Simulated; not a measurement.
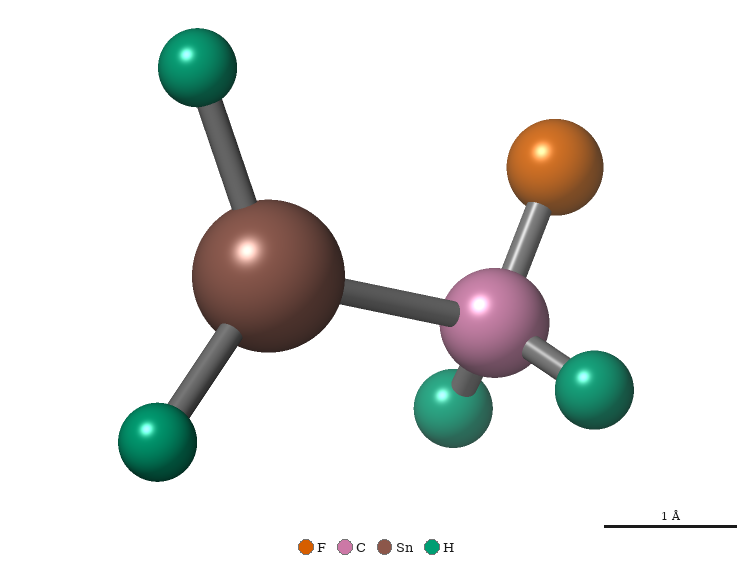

The species has charge +1 and is a spin singlet. The geometry was computed by an optimisation with PBE0-D4/def2-TZVP. No frequency run is at hand to confirm it as a minimum.

Description:

Formula CH4FSn(+). This geometry has Cs symmetry. Coordination: 1 C tetrahedral; 1 Sn trigonal planar.

The PBE0-D4/def2-TZVP run behind this (7 atoms in its input) took 29 s of wall time on 2 threads of Arm Neoverse N1. The host was shared with other jobs. The program was a development build.
